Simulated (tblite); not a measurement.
```xyz
16
charge 0, multiplicity 1
N     1.0843   -1.8673   -0.2198
C     0.2062   -0.8298   -0.1629
C    -1.1148   -1.0337   -0.5854
C    -2.0234   -0.0018   -0.6006
C    -1.6424    1.2736   -0.1956
C    -0.3511    1.4884    0.2258
C     0.6062    0.4600    0.2641
B     2.0097    0.7993    0.7928
F     3.0044   -0.0754    0.9455
F     2.3471    2.0220    1.1753
H     0.7240   -2.7942   -0.3620
H     1.9876   -1.7807    0.2084
H    -1.4078   -2.0240   -0.9049
H    -3.0369   -0.1841   -0.9274
H    -2.3548    2.0834   -0.2113
H    -0.0461    2.4733    0.5465
```

What structure does this define?

It has 16 atoms: 6 carbon, 6 hydrogen, 1 boron, 2 fluorine and 1 nitrogen (C6H6BF2N). SMILES: `Nc1ccccc1B(F)F`. Independent rings (smallest set): 1 of 6 members, 1 of them aromatic. Coordination, clear cases only: 6 C trigonal planar; 1 B trigonal planar.

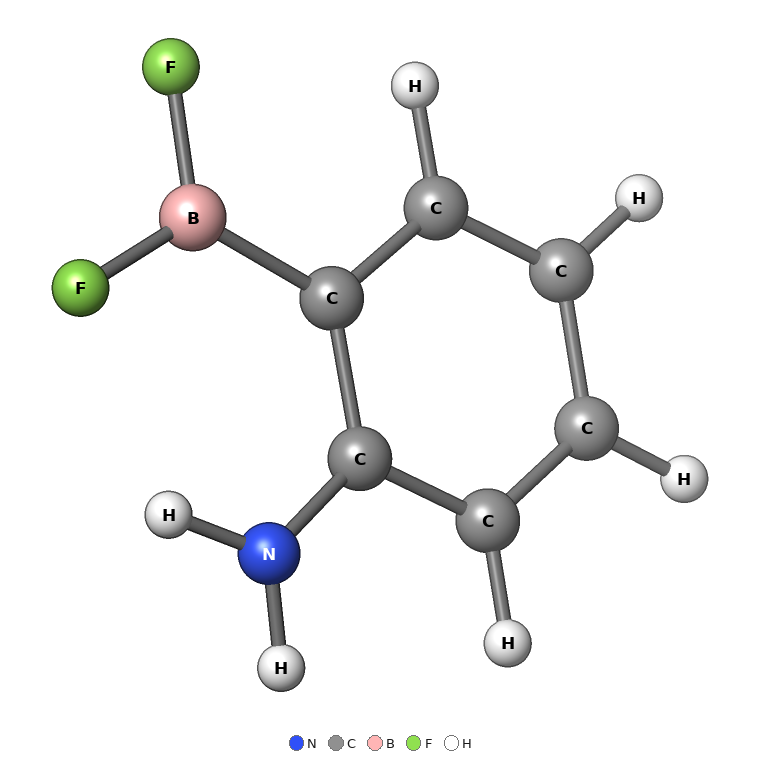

Simulated data, not a measurement (program: tblite).

Run time: the GFN2-xTB harmonic vibrations run behind this (16 atoms in its input) took 0.43 s (wall time) on one thread of Arm Neoverse V2, with a peak memory of 0.18 GiB. The host was shared with other jobs.
